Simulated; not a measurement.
# Changing one interface of Au/MgO/Ag, part 4 of 6

The clean Au/MgO/Ag junction against two with a changed interface. The lower electrode is Au fcc(111), the upper one Ag fcc(111); the barrier is MgO rock salt(111) (O and Mg faces). In the first transport cell, after relaxation, the nearest pair of electrode and barrier is Au–O at 2.10 Å, along the normal, at the lower face and Ag–Mg at 2.68 Å, along the normal, at the upper one. Added layers are forced onto the same net, whatever their own spacing. All share a net of side 3.005 Å, which strains the lower electrode by +2.2 %, the upper one by +2.4 % and the barrier by +0.0 %, against typed lattice constants near PBE's. The first steps treat the bulk electrodes alone.

PBE DFT, plane waves, PAW files (the session's first sound run).

So far, transmission at the Fermi level (a spin, zone mean): step 5 (transmission over a wide range of energy, inserted clean, atomic planes in the …) 0.00171; step 6 (conductance on a fine mesh, inserted clean, atomic planes in the barrier 6) 0.00174.

## Step 7: Relaxation, 16 atoms, spin none, start network

This step: PBE DFT, plane waves, PAW files.

System of this step: Au/2 monolayer of Li/MgO/Ag. The cell holds 16 atoms: 4 Au, 2 Li, 3 O, 3 Mg and 4 Ag. Its edges and angles: a = 3.005 Å, b = 3.005 Å, c = 45.097 Å, α = 90.0°, β = 90.0°, γ = 120.0°. Vacuum lies along c.

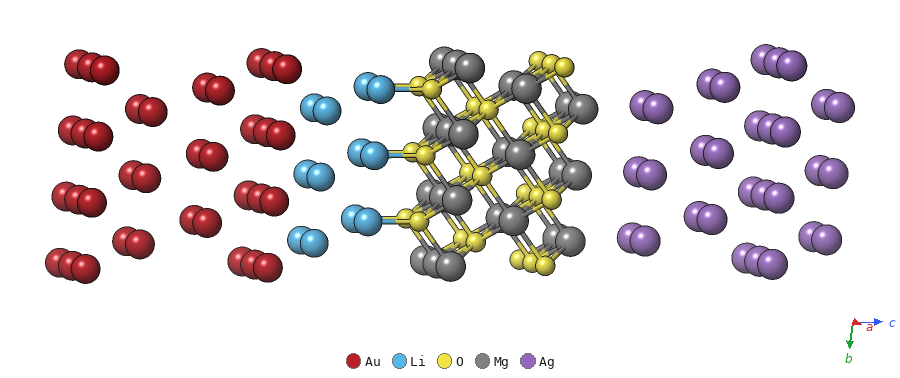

The cell of this step (gold red, lithium blue, oxygen yellow, magnesium grey, silver purple). 2×3×1 cells are drawn. Some periodic images of atoms are drawn too.

The new interface needs a relaxation of its own, since bond lengths at the faces set the dipole and the overlap. A short slab in vacuum serves: only the barrier and the layers next to it are taken over, and later cells can add or drop layers in the barrier's middle. The dipole correction removes the field that unlike faces would set up across the vacuum.

Input file input.yaml:

```yaml
crystal:
  lattice:
    - [3.005, 0.0, 0.0]
    - [-1.5025, 2.6024063384, 0.0]
    - [0.0, 0.0, 45.0972622651]
  atoms:
    - { symbol: Au, position: [0.0, 0.0, 0.1773943605] }
    - { symbol: Au, position: [0.33333333, 0.66666667, 0.2298481111] }
    - { symbol: Au, position: [0.66666667, 0.33333333, 0.2823018616] }
    - { symbol: Au, position: [0.0, 0.0, 0.3347556122] }
    - { symbol: Li, position: [0.33333333, 0.66666667, 0.3803403308] }
    - { symbol: Li, position: [0.66666667, 0.33333333, 0.4212119915] }
    - { symbol: O, position: [0.66666667, 0.33333333, 0.4653388387] }
    - { symbol: Mg, position: [0.0, 0.0, 0.4925450926] }
    - { symbol: O, position: [0.33333333, 0.66666667, 0.5197513465] }
    - { symbol: Mg, position: [0.66666667, 0.33333333, 0.5469576004] }
    - { symbol: O, position: [0.0, 0.0, 0.5741638544] }
    - { symbol: Mg, position: [0.33333333, 0.66666667, 0.6013701083] }
    - { symbol: Ag, position: [0.33333333, 0.66666667, 0.6658973069] }
    - { symbol: Ag, position: [0.66666667, 0.33333333, 0.7181334178] }
    - { symbol: Ag, position: [0.0, 0.0, 0.7703695286] }
    - { symbol: Ag, position: [0.33333333, 0.66666667, 0.8226056395] }
kpoints:
  mp_grid: { grid: [12, 12, 1] }
scf:
  occupations: { method: fermi_dirac, width: 0.1 }
  max_iter: 150
hamiltonian:
  xc: pbe
efield:
  axis: 3
  dipole_correction: true
relax:
  f_tol: 0.04
  max_steps: 60
output:
  forces: true
```

Launch:

```sh
$ dft run input.yaml --threads 4 --pin off --max-ram 12288MiB --backend cpu --events-out ev --progress --plain --runs-dir out
```

Numbers of over 12 decimals in the logs are rounded to 6 here.

What it wrote:

```text
[...]
Crystal: 16 atoms, lattice volume = 352.671 Å³
Basis set: ecut = 420 eV, 6667 PW (Γ), exchange–correlation on 48×48×640 points (8 copies of the dense FFT grid, shifted against one another)
Bands: 124, of which v1, the nominal top of the filled ones, is band 103 counted from 1 (102 counted from 0)
Symmetry: 6 space group operations
[...]
k-points: 19 of 144 (time reversal used)
[...]
SCF iter   1: F=—  HF=-90848.346158 eV  |F-HF|=—  |Δ(HF+E_count)|=         —  Δρ=1.11e-2  dr2=7.97e1  ethr=1.77e-3  p=-0.031 e·Å  D=-1.57e-2 V/Å  ΔV_dip=0.71 eV  dr2_dipole=9.04e1  V_vac-E_F(+/−)=5.14/4.43 eV  ⟨swp⟩=6.8  Hψ=9371  notcnv=0  defer=141
[...]
SCF iter   7: F=-90847.753993 eV  HF=-90847.753993 eV  |F-HF|=3.87e-7  |Δ(HF+E_count)|=   4.97e-6  Δρ=2.04e-5  dr2=2.75e-6  ethr=1.94e-8  p=0.037 e·Å  D=1.88e-2 V/Å  ΔV_dip=-0.85 eV  dr2_dipole=2.02e-7  V_vac-E_F(+/−)=4.32/5.17 eV  ⟨swp⟩=4.9  Hψ=7577  notcnv=0
SCF 1 converged in 7 iterations: F = -90847.753993 eV  dr2 = 2.75e-6
[...]
relax step   1: F+E_penalty+E_count = -90847.75399282 eV  Δ(F+E_penalty+E_count) = +0.000e0 eV  max|allowed force component| = 2.604e0 eV/Å  Δτ_max = 0.0000 Å  (7 SCF iters, dr2 threshold 4.00e-5 eV, accepted)
[...]
SCF iter  12: F=-90848.469584 eV  HF=-90848.469589 eV  |F-HF|=4.58e-6  |Δ(HF+E_count)|=   1.04e-5  Δρ=1.89e-5  dr2=5.29e-6  ethr=4.85e-8  p=0.037 e·Å  D=1.91e-2 V/Å  ΔV_dip=-0.86 eV  dr2_dipole=8.82e-8  V_vac-E_F(+/−)=4.33/5.19 eV  ⟨swp⟩=3.0  Hψ=6806  notcnv=0
SCF 2 converged in 12 iterations: F = -90848.469584 eV  dr2 = 5.29e-6
relax step   2: F+E_penalty+E_count = -90848.46958409 eV  Δ(F+E_penalty+E_count) = -7.156e-1 eV  max|allowed force component| = 1.660e0 eV/Å  Δτ_max = 0.1947 Å  (12 SCF iters, dr2 threshold 1.00e-4 eV, accepted)
[...]
SCF iter  12: F=-90848.955729 eV  HF=-90848.955731 eV  |F-HF|=1.61e-6  |Δ(HF+E_count)|=   1.15e-6  Δρ=6.99e-6  dr2=1.70e-6  ethr=2.94e-8  p=0.036 e·Å  D=1.85e-2 V/Å  ΔV_dip=-0.83 eV  dr2_dipole=2.27e-9  V_vac-E_F(+/−)=4.35/5.18 eV  ⟨swp⟩=1.5  Hψ=4642  notcnv=0
SCF 3 converged in 12 iterations: F = -90848.955729 eV  dr2 = 1.70e-6
relax step   3: F+E_penalty+E_count = -90848.95572945 eV  Δ(F+E_penalty+E_count) = -4.861e-1 eV  max|allowed force component| = 9.853e-1 eV/Å  Δτ_max = 0.1949 Å  (12 SCF iters, dr2 threshold 1.00e-4 eV, accepted)
[...]
relax step   4: F+E_penalty+E_count = -90849.20126007 eV  Δ(F+E_penalty+E_count) = -2.455e-1 eV  max|allowed force component| = 4.100e-1 eV/Å  Δτ_max = 0.1977 Å  (11 SCF iters, dr2 threshold 1.00e-4 eV, accepted)
[...]
relax step   5: F+E_penalty+E_count = -90849.24344385 eV  Δ(F+E_penalty+E_count) = -4.218e-2 eV  max|allowed force component| = 1.783e-1 eV/Å  Δτ_max = 0.1943 Å  (8 SCF iters, dr2 threshold 2.91e-5 eV, accepted)
[...]
relax step   6: F+E_penalty+E_count = -90849.24919907 eV  Δ(F+E_penalty+E_count) = -5.755e-3 eV  max|allowed force component| = 1.217e-1 eV/Å  Δτ_max = 0.0597 Å  (7 SCF iters, dr2 threshold 5.51e-6 eV, accepted)
[...]
relax step   7: F+E_penalty+E_count = -90849.25070869 eV  Δ(F+E_penalty+E_count) = -1.510e-3 eV  max|allowed force component| = 8.294e-2 eV/Å  Δτ_max = 0.0279 Å  (6 SCF iters, dr2 threshold 2.80e-6 eV, accepted)
[...]
relax step   8: F+E_penalty+E_count = -90849.25124523 eV  Δ(F+E_penalty+E_count) = -5.365e-4 eV  max|allowed force component| = 4.000e-2 eV/Å  Δτ_max = 0.0114 Å  (5 SCF iters, dr2 threshold 3.19e-6 eV, accepted)
SCF iter   1: F=—  HF=-90849.251047 eV  |F-HF|=—  |Δ(HF+E_count)|=         —  Δρ=7.57e-5  dr2=2.45e-4  ethr=1.86e-6  p=0.034 e·Å  D=1.76e-2 V/Å  ΔV_dip=-0.80 eV  dr2_dipole=6.84e-5  V_vac-E_F(+/−)=4.36/5.16 eV  ⟨swp⟩=2.2  Hψ=4047  notcnv=0  defer=193
[...]
SCF iter   6: F=-90849.251320 eV  HF=-90849.251320 eV  |F-HF|=1.85e-9  |Δ(HF+E_count)|=   1.04e-8  Δρ=6.56e-7  dr2=2.96e-9  ethr=4.85e-11  p=0.034 e·Å  D=1.76e-2 V/Å  ΔV_dip=-0.80 eV  dr2_dipole=1.25e-9  V_vac-E_F(+/−)=4.36/5.15 eV  ⟨swp⟩=4.2  Hψ=6436  notcnv=0
SCF 9 converged in 6 iterations: F = -90849.251320 eV  dr2 = 2.96e-9
relax step   9: F+E_penalty+E_count = -90849.25131953 eV  Δ(F+E_penalty+E_count) = -7.431e-5 eV  max|allowed force component| = 1.379e-3 eV/Å  Δτ_max = 0.0031 Å  (6 SCF iters, accepted)
SCF converged after 6 iterations
Free energy (F): -90849.251320 eV
[...]
Internal energy: -90849.118760 eV  (E = F + TS)
E sigma→0 (E₀):  -90849.185040 eV
Entropy (-TS):   -0.132560 eV (-8.285 meV/atom)
Fermi energy:    7.298268 eV
Dipole field:    D = 0.017664 V/Å  (p = 0.034427 e·Å, saw-weighted, corrected)
Work function:   Φ+ = 4.3584 eV   Φ− = 5.1551 eV
[...]
--- Forces (eV/Å), atoms counted from 1 ---
  atom   1  Au     0.00000000     0.00000000    -0.00008695
  atom   2  Au    -0.00000000    -0.00000000    -0.00000941
  atom   3  Au     0.00000000    -0.00000000     0.00015159
  atom   4  Au     0.00000000    -0.00000000    -0.00007475
  atom   5  Li     0.00000000    -0.00000000    -0.00017180
  atom   6  Li    -0.00000000     0.00000000    -0.00024588
  atom   7  O      0.00000000    -0.00000000     0.00000755
  atom   8  Mg     0.00000000     0.00000000     0.00126233
  atom   9  O      0.00000000     0.00000000     0.00078030
  atom  10  Mg     0.00000000     0.00000000    -0.00043794
  atom  11  O     -0.00000000     0.00000000    -0.00134119
  atom  12  Mg    -0.00000000     0.00000000     0.00098348
  atom  13  Ag     0.00000000     0.00000000    -0.00137964
  atom  14  Ag     0.00000000     0.00000000     0.00043090
  atom  15  Ag     0.00000000     0.00000000     0.00040560
  atom  16  Ag     0.00000000    -0.00000000    -0.00027660
  max |Σ_I F_I| component: 2.39e-6 eV/Å
--- Relaxed structure (9 steps of the walk, 9 accepted, 0 SCFs on fresh bases) ---
  F+E_penalty+E_count = -90849.25131953 eV   max|allowed force component| = 1.379e-3 eV/Å
  atoms:
    - { symbol: Au, position: [-4.6695708092176985e-17, -1.6190752459683265e-17, 0.171156] }
    - { symbol: Au, position: [0.333333, 0.666667, 0.223103] }
    - { symbol: Au, position: [0.666667, 0.333333, 0.274451] }
[...]
- { symbol: Li, position: [0.333333, 0.666667, 0.372740] }
    - { symbol: Li, position: [0.666667, 0.333333, 0.435481] }
    - { symbol: O, position: [0.666667, 0.333333, 0.472815] }
    - { symbol: Mg, position: [-3.465678739784458e-17, -1.619075245968262e-17, 0.492565] }
    - { symbol: O, position: [0.333333, 0.666667, 0.527443] }
    - { symbol: Mg, position: [0.666667, 0.333333, 0.548321] }
    - { symbol: O, position: [-1.7514879055396754e-17, -1.6190752459681835e-17, 0.583093] }
    - { symbol: Mg, position: [0.333333, 0.666667, 0.604390] }
    - { symbol: Ag, position: [0.333333, 0.666667, 0.664320] }
    - { symbol: Ag, position: [0.666667, 0.333333, 0.716895] }
    - { symbol: Ag, position: [-3.835178650738003e-17, -1.6190752459683003e-17, 0.768469] }
    - { symbol: Ag, position: [0.333333, 0.666667, 0.820093] }
```

Wall time 2.5 min (4 threads of Arm Neoverse V2, shared host); peak memory 1.6 GiB.

Step by step:

```
step  energy less that of the first step (eV)  largest force component (eV/Å)
   1                                   0.0000                          2.6042
   2                                  -0.7156                          1.6602
   3                                  -1.2017                          0.9853
   4                                  -1.4473                          0.4100
   5                                  -1.4895                          0.1783
   6                                  -1.4952                          0.1217
   7                                  -1.4967                          0.0829
   8                                  -1.4973                          0.0400
   9                                  -1.4973                          0.0014
```

The run keeps the 6 symmetry operations that it works with, so distortions that break them were not tested.

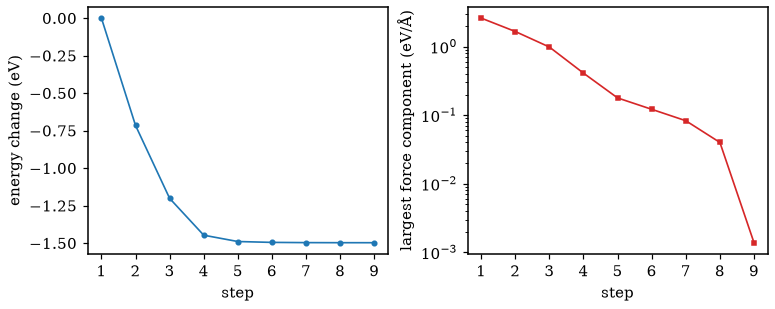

Energy and largest force along the relaxation.

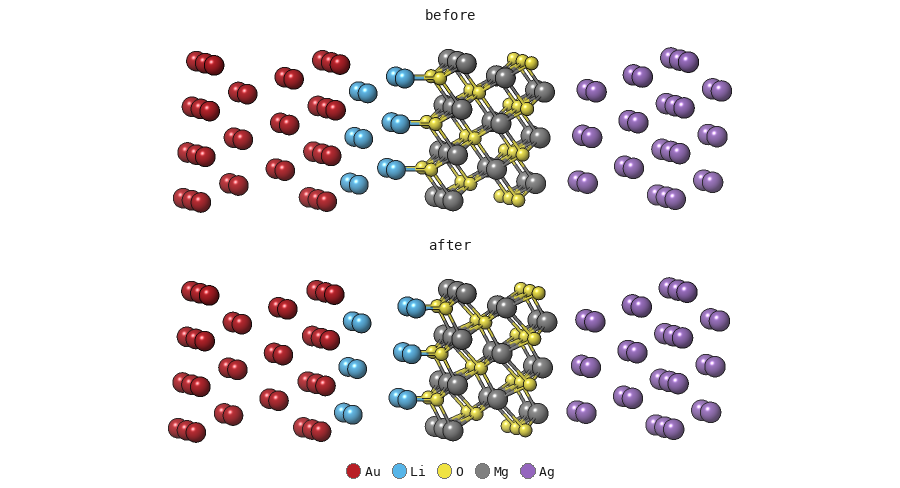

Before and after, at one scale.

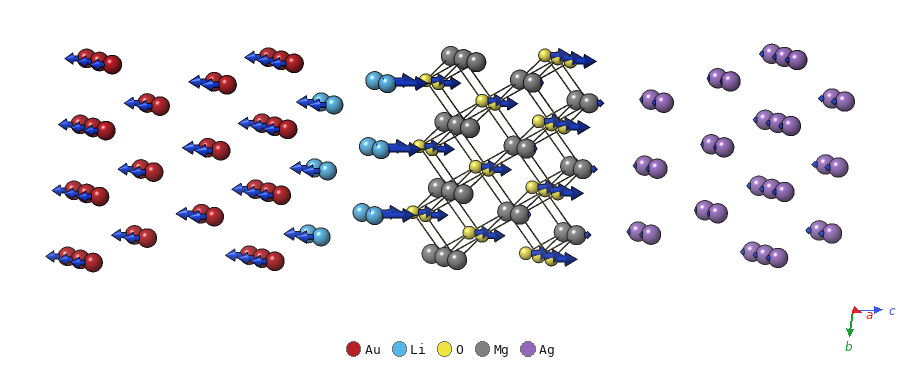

Displacements in the relaxation, exaggerated; the longest in the cell stands for 0.64 Å. 2×3×1 cells are drawn. Some periodic images of atoms are drawn too.

The atoms that moved most (Å):

```
atom     dx     dy      dz  length
 Li6  0.000  0.000   0.644   0.644
 O11  0.000  0.000   0.403   0.403
 Au3  0.000  0.000  -0.354   0.354
  O9  0.000  0.000   0.347   0.347
 Li5  0.000  0.000  -0.343   0.343
  O7  0.000  0.000   0.337   0.337
 Au4  0.000  0.000  -0.320   0.320
 Au2  0.000  0.000  -0.304   0.304
```

Final coordinates:

```cif
data_structure
_symmetry_space_group_name_H-M 'P 1'
_symmetry_Int_Tables_number 1
_cell_length_a 3.0050
_cell_length_b 3.0050
_cell_length_c 45.0973
_cell_angle_alpha 90.000
_cell_angle_beta 90.000
_cell_angle_gamma 120.000
_cell_volume 352.67
loop_
_atom_site_label
_atom_site_type_symbol
_atom_site_fract_x
_atom_site_fract_y
_atom_site_fract_z
_atom_site_occupancy
Au1 Au 0.00000 0.00000 0.17116 1
Au2 Au 0.33333 0.66667 0.22310 1
Au3 Au 0.66667 0.33333 0.27445 1
Au4 Au 0.00000 0.00000 0.32765 1
Li5 Li 0.33333 0.66667 0.37274 1
Li6 Li 0.66667 0.33333 0.43548 1
O7 O 0.66667 0.33333 0.47282 1
Mg8 Mg 0.00000 0.00000 0.49256 1
O9 O 0.33333 0.66667 0.52744 1
Mg10 Mg 0.66667 0.33333 0.54832 1
O11 O 0.00000 0.00000 0.58309 1
Mg12 Mg 0.33333 0.66667 0.60439 1
Ag13 Ag 0.33333 0.66667 0.66432 1
Ag14 Ag 0.66667 0.33333 0.71689 1
Ag15 Ag 0.00000 0.00000 0.76847 1
Ag16 Ag 0.33333 0.66667 0.82009 1
```

This step gave:

* free energy: -90849.2513 eV
* Fermi energy: 7.298 eV
* work function, upper face: 4.358 eV
* work function, lower face: 5.155 eV
* dipole moment: 0.03443 e·Å
* dipole field: 0.01766 V/Å

The largest force component on a free atom ends at 0.0014 eV/Å. The work functions of the outer faces are 5.16 and 4.36 eV.

(Continued in part 5 of 6.)

[Logs are printed without paths, hosts, clocks, repeated set-up lines and the standing remarks that a program may print on its own settings, such as how far it seeks lower states.]

[Hosts, paths, dates, database ids (printed as entryN), source tags and the programs' standing remarks are cut or masked in the printed files.]
